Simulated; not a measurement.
A ladder of methods for Si2H5 (SMILES [SiH2][SiH3])

Si2H5: 7 atoms, total charge 0, spin state doublet. As SMILES, `[SiH2][SiH3]`. Geometry: relaxed at PBE0-D4/def2-TZVP.

| atom | x (Å) | y (Å) | z (Å) |
| --- | --- | --- | --- |
| Si | -0.2096 | -1.3612 | -0.1911 |
| Si | 0.3579 | 0.8892 | -0.0620 |
| H | -0.0026 | -2.1239 | 1.0703 |
| H | -1.5736 | -1.6246 | -0.7256 |
| H | 0.2100 | 1.5028 | -1.4080 |
| H | -0.4958 | 1.6431 | 0.8986 |
| H | 1.7749 | 1.0068 | 0.3722 |

Quantity: the energy change with the Si1–H4 bond stretched from 1.488 to 1.861 Å, in eV. The values are calculated.

| level | kind | program | value (eV) | less FCI/STO-3G | CPU time (all runs) |
| --- | --- | --- | --- | --- | --- |
| UHF/STO-3G | Hartree–Fock | unnamed code | 1.63 | +0.43 | 0.36 s |
| USVWN5/STO-3G | LDA | unnamed code | 1.17 | -0.03 | 3 s |
| U-r2SCAN/STO-3G | meta-GGA | unnamed code | 1.23 | +0.03 | 14 s |
| UB3LYP/STO-3G | global hybrid | unnamed code | 1.22 | +0.02 | 5.7 s |
| U-wB97M-V/STO-3G | range-separated hybrid | unnamed code | 1.31 | +0.11 | 72 s |
| UMP2/STO-3G | perturbation theory | unnamed code | 1.40 | +0.20 | 0.37 s |
| UCCSDT(Q)/STO-3G | coupled cluster or CI | unnamed code | 1.20 | 0.00 | 2.3 s |
| FCI/STO-3G | exact in the basis | unnamed code | 1.20 | 0.00 | 51 s |

FCI/STO-3G is exact within its basis and frozen core, so for wave-function methods in that basis the difference is their error; functionals converge differently with the basis, so for them it is only a difference. The first shape isn't each level's own minimum. The values span 1.17 to 1.63 eV. All rows use very small basis sets, so none should be taken for the real molecule's value. Times are those of the runs behind each value, whatever else they computed, on shared processors: orders of magnitude only.

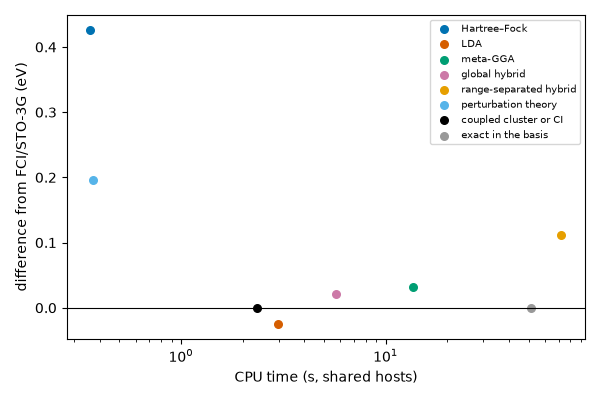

Difference from FCI/STO-3G against processor time, one point a level.

Hardware for the timed runs behind this: one thread of Arm Neoverse V1. The hosts were shared with other jobs. The program was a development build.
